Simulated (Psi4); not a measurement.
**Run report: LiNaBH3F (charge −1), interaction calculation (part 1 of 2)**

System: LiNaBH3F, charge −1.
Method: PBEh-3c/def2-mSVP, RKS (Psi4 1.11).

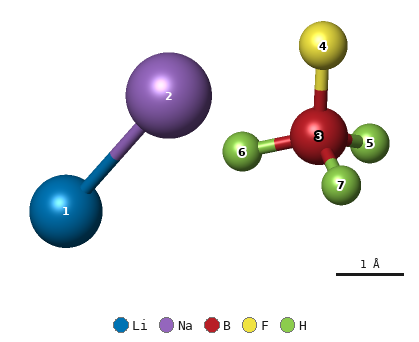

**Figure 1.** The input geometry (ball-and-stick view, seen at a tilt; atoms are numbered from 1 in the order of the input). Sticks mark near contacts. Bond lengths as drawn: B–F 1.45 Å, B–H 1.23 Å and Li–Na 2.81 Å.

### Input (job.in)
```
memory 1.6 GB

molecule {
  0 1
  Li     0.000000     0.000000    -1.405000
  Na     0.000000     0.000000     1.405000
  --
  -1 1
  B     -1.161240    -2.607960     3.957910
  F     -1.252390    -1.733020     5.106810
  H      0.019330    -2.893610     3.782090
  H     -1.613080    -2.014280     2.982760
  H     -1.819250    -3.619070     4.188340
  units angstrom
  symmetry c1
  no_reorient
  no_com
}


energy("pbeh-3c", bsse_type='nocp')
print_variables()
```

Machine: 1 thread of Intel Xeon (Granite Rapids), 64 GiB of memory available, shared host.

Run as:
```bash
psi4 job.in job.out -n 1
```

### The program's output
```
Psi4 1.11 release

  //>>>>>>>>>>>>>>>>>>>>>>>>>>>>>>>>>>>//
  //   ManyBody Setup: N-Body Levels 2 //
  //<<<<<<<<<<<<<<<<<<<<<<<<<<<<<<<<<<<//

    Model chemistry "(auto)" (§A):          3
        Number of 1-body computations:      2 (nocp: 2, cp: 0, vmfc_compute: 0)
        Number of 2-body computations:      1 (nocp: 1, cp: 0, vmfc_compute: 0)

    -----------------------------------------------------------------------
                               Psi4 1.11 release

    h
    h
    h

    -----------------------------------------------------------------------

    Memory:     1.5 GiB
    Threads:    1
                ecpint, einsums, f̶o̶r̶t̶e̶, gauxc, gcp, g̶d̶m̶a̶, geometric, g̶p̶u̶_̶d̶f̶c̶c̶,
                i̶n̶t̶e̶g̶r̶a̶t̶o̶r̶x̶x̶, i̶p̶i̶, libefp, m̶d̶i̶, m̶p̶2̶d̶, m̶r̶c̶c̶, ooo,
                o̶p̶e̶n̶f̶e̶r̶m̶i̶o̶n̶p̶s̶i̶4̶, pcmsolver, p̶s̶i̶4̶f̶o̶c̶k̶c̶i̶, p̶s̶i̶x̶a̶s̶,
                p̶y̶e̶i̶n̶s̶u̶m̶s̶, r̶e̶s̶p̶, s̶i̶m̶i̶n̶t̶, s̶n̶s̶m̶p̶2̶,
                v̶2̶r̶d̶m̶_̶c̶a̶s̶s̶c̶f̶

   => Loading Basis Set <=

    Name: DEF2-MSVP
    Role: ORBITAL
    Keyword: BASIS

   => PBEH3C: Empirical Dispersion <=

        s6 =       1.000000
        s8 =       0.000000
        a1 =       0.486000
        a2 =       4.500000

         ---------------------------------------------------------
                                   SCF
                              RKS Reference
                        1 Threads,   1525 MiB Core
         ---------------------------------------------------------

  ==> Geometry <==

    Molecular point group: c1
    Full point group: C_inf_v

    Geometry (in Bohr), charge = 0, multiplicity = 1:

       Center              X                  Y                   Z               Mass
    ------------   -----------------  -----------------  -----------------  -----------------
         LI           0.000000000000     0.000000000000    -2.655065206268     7.016003436600
         NA           0.000000000000     0.000000000000     2.655065206268    22.989769282000

  Running in c1 symmetry.

  Rotational constants: A = ************  B =      0.28460  C =      0.28460 [cm^-1]
  Rotational constants: A = ************  B =   8532.17463  C =   8532.17463 [MHz]
  Nuclear repulsion =    6.214536637761680

  Charge       = 0
  Multiplicity = 1
  Electrons    = 14
  Nalpha       = 7
  Nbeta        = 7

  ==> Algorithm <==

  SCF Algorithm Type is DF.
  DIIS enabled.
  MOM disabled.
  Fractional occupation disabled.
  Guess Type is SAD.
  Energy threshold   = 1.00e-06
  Density threshold  = 1.00e-06
  Integral threshold = 1.00e-12

  ==> Primary Basis <==

  Basis Set: DEF2-MSVP
    Blend: DEF2-MSVP
    Number of shells: 12
    Number of basis functions: 24
    Number of Cartesian functions: 25
    Spherical Harmonics?: true
    Max angular momentum: 2

  ==> DFT Potential <==

   => LibXC <=

    Version 7.1.2

   => Composite Functional: PBEH3C <=

    PBE Hybrid based 3C composite method with a small basis set, gCP and D3(BJ)

    Deriv               =              1
    GGA                 =           TRUE
    Meta                =          FALSE

    Exchange Hybrid     =           TRUE
    MP2 Hybrid          =          FALSE

   => Exchange Functionals <=

    0.5800     XC_GGA_X_PBE

   => Exact (HF) Exchange <=

    0.4200               HF

   => Correlation Functionals <=

    1.0000     XC_GGA_C_PBE

   => LibXC Density Thresholds  <==

    XC_GGA_C_PBE:  1.00E-12
    XC_GGA_X_PBE:  1.00E-15

   => Molecular Quadrature <=

    Radial Scheme          =       TREUTLER
    Pruning Scheme         =           NONE
    Nuclear Scheme         =       TREUTLER

    Blocking Scheme        =         OCTREE
    BS radius alpha        =              1
    Pruning alpha          =              1
    Radial Points          =             75
    Spherical Points       =            302
    Total Points           =          43513
    Total Blocks           =            450
    Max Points             =            255
    Max Functions          =             24
    Weights Tolerance      =       1.00E-15

   => Loading Basis Set <=

    Name: (DEF2-MSVP AUX)
    Role: JKFIT
    Keyword: DF_BASIS_SCF

  ==> Integral Setup <==

  DFHelper Memory: AOs need 0.001 GiB; user supplied 1.090 GiB.
  SCF_SUBTYPE=INCORE selected. In-core MEM_DF algorithm will be used.
  Using in-core AOs.

  ==> MemDFJK: Density-Fitted J/K Matrices <==

    J tasked:                   Yes
    K tasked:                   Yes
    wK tasked:                   No
    Memory [MiB]:              1116
    Algorithm:                 Core
    Schwarz Cutoff:           1E-12
    Mask sparsity (%):       0.0000
    Fitting Condition:        1E-10

   => Auxiliary Basis Set <=

  Basis Set: (DEF2-MSVP AUX)
    Blend: DEF2-UNIVERSAL-JKFIT
    Number of shells: 51
    Number of basis functions: 163
    Number of Cartesian functions: 197
    Spherical Harmonics?: true
    Max angular momentum: 4

  Cached 100.0% of DFT collocation blocks in 0.027 [GiB].

  Minimum eigenvalue in the overlap matrix is 3.0791834814E-02.
  Reciprocal condition number of the overlap matrix is 9.1112947595E-03.
    Using symmetric orthogonalization.

  ==> Pre-Iterations <==

  SCF Guess: Superposition of Atomic Densities via on-the-fly atomic UHF (no occupation information).

   -------------------------
    Irrep   Nso     Nmo
   -------------------------
     A         24      24
   -------------------------
    Total      24      24
   -------------------------

  ==> Iterations <==

                           Total Energy        Delta E     RMS |[F,P]|

   @DF-RKS iter SAD:  -169.30177816297987   -1.69302e+02   0.00000e+00
   @DF-RKS iter   1:  -169.48679924545360   -1.85021e-01   1.53077e-03 DIIS/ADIIS
   @DF-RKS iter   2:  -169.48997426962137   -3.17502e-03   2.61486e-04 DIIS/ADIIS
   @DF-RKS iter   3:  -169.49005911025847   -8.48406e-05   7.27612e-05 DIIS
   @DF-RKS iter   4:  -169.49007115167359   -1.20414e-05   6.94002e-06 DIIS
   @DF-RKS iter   5:  -169.49007126093920   -1.09266e-07   9.39257e-07 DIIS
  Energy and wave function converged.

  ==> Post-Iterations <==

   Electrons on quadrature grid:
      Ntotal   =   13.9999998136 ; deviation = -1.864e-07

    Orbital Energies [Eh]
    ---------------------

    Doubly Occupied:

       1A    -38.925746     2A     -2.372301     3A     -2.120968
       4A     -1.245604     5A     -1.245292     6A     -1.245292
       7A     -0.150500

    Virtual:

       8A     -0.037572     9A      0.001210    10A      0.001210
      11A      0.015440    12A      0.064036    13A      0.069416
      14A      0.069416    15A      0.089730    16A      0.160850
      17A      0.284679    18A      0.284679    19A      0.308822
      20A      0.308822    21A      0.404416    22A      0.589789
      23A      0.589789    24A      0.657642

    Final Occupation by Irrep:
              A
    DOCC [     7 ]
    NA   [     7 ]
    NB   [     7 ]

  @DF-RKS Final Energy:  -169.49007126093920

   => Energetics <=

    Nuclear Repulsion Energy =              6.2145366377616797
    One-Electron Energy =                -250.1789914218516060
    Two-Electron Energy =                  83.8979338022928971
    DFT Exchange-Correlation Energy =      -9.4233961867364879
    Empirical Dispersion Energy =          -0.0001540924056841
    VV10 Nonlocal Energy =                  0.0000000000000000
    Total Energy =                       -169.4900712609392031

Computation Completed

Properties will be evaluated at   0.000000,   0.000000,   0.000000 [a0]

Properties computed using the SCF density matrix

 Multipole Moments:

 ------------------------------------------------------------------------------------
     Multipole            Electronic (a.u.)      Nuclear  (a.u.)        Total (a.u.)
 ------------------------------------------------------------------------------------

 L = 1.  Multiply by 2.5417464519 to convert [e a0] to [Debye]
 Dipole X            :          0.0000000            0.0000000            0.0000000
 Dipole Y            :          0.0000001            0.0000000            0.0000001
 Dipole Z            :        -21.1507217           21.2405217            0.0898000
 Magnitude           :                                                    0.0898000

 ------------------------------------------------------------------------------------

	total time  =          1 seconds =       0.02 minutes

    Psi4 run time: 0:00:00.66

    -----------------------------------------------------------------------
                               Psi4 1.11 release

    h
    h
    h

    -----------------------------------------------------------------------

    Memory:     1.5 GiB
    Threads:    1
                ecpint, einsums, f̶o̶r̶t̶e̶, gauxc, gcp, g̶d̶m̶a̶, geometric, g̶p̶u̶_̶d̶f̶c̶c̶,
                i̶n̶t̶e̶g̶r̶a̶t̶o̶r̶x̶x̶, i̶p̶i̶, libefp, m̶d̶i̶, m̶p̶2̶d̶, m̶r̶c̶c̶, ooo,
                o̶p̶e̶n̶f̶e̶r̶m̶i̶o̶n̶p̶s̶i̶4̶, pcmsolver, p̶s̶i̶4̶f̶o̶c̶k̶c̶i̶, p̶s̶i̶x̶a̶s̶,
                p̶y̶e̶i̶n̶s̶u̶m̶s̶, r̶e̶s̶p̶, s̶i̶m̶i̶n̶t̶, s̶n̶s̶m̶p̶2̶,
                v̶2̶r̶d̶m̶_̶c̶a̶s̶s̶c̶f̶

  ==> Geometry <==

    Molecular point group: c1
    Full point group: C1

    Geometry (in Bohr), charge = -1, multiplicity = 1:

       Center              X                  Y                   Z               Mass
    ------------   -----------------  -----------------  -----------------  -----------------
         B           -2.194425565927    -4.928330146149     7.479365929211    11.009305360000
         F           -2.366674102262    -3.274933169941     9.650472274749    18.998403162730
         H            0.036528406005    -5.468130413886     7.147114281833     1.007825032230
         H           -3.048279418453    -3.806437539987     5.636599497971     1.007825032230
         H           -3.437884253739    -6.839051128861     7.914815520300     1.007825032230

  Running in c1 symmetry.

  Rotational constants: A =      0.96415  B =      0.01869  C =      0.01842 [cm^-1]
  Rotational constants: A =  28904.45908  B =    560.39231  C =    552.20170 [MHz]
  Nuclear repulsion =   30.284575504610537

  Charge       = -1
  Multiplicity = 1
  Electrons    = 18
  Nalpha       = 9
  Nbeta        = 9

  ==> Primary Basis <==

  Basis Set: DEF2-MSVP
    Blend: DEF2-MSVP
    Number of shells: 20
    Number of basis functions: 36
    Number of Cartesian functions: 38
    Spherical Harmonics?: true
    Max angular momentum: 2

   => Molecular Quadrature <=

    Radial Scheme          =       TREUTLER
    Pruning Scheme         =           NONE
    Nuclear Scheme         =       TREUTLER

    Blocking Scheme        =         OCTREE
    BS radius alpha        =              1
    Pruning alpha          =              1
    Radial Points          =             75
    Spherical Points       =            302
    Total Points           =         109439
    Total Blocks           =            882
    Max Points             =            256
    Max Functions          =             36
    Weights Tolerance      =       1.00E-15

  ==> Integral Setup <==

  DFHelper Memory: AOs need 0.003 GiB; user supplied 1.013 GiB.
  SCF_SUBTYPE=INCORE selected. In-core MEM_DF algorithm will be used.
  Using in-core AOs.

  ==> MemDFJK: Density-Fitted J/K Matrices <==
```

The Psi4 run behind this (7 atoms in its input) took 6 s (wall time) on one thread of Intel Xeon 6975P-C (Granite Rapids). The machine was shared with other jobs.
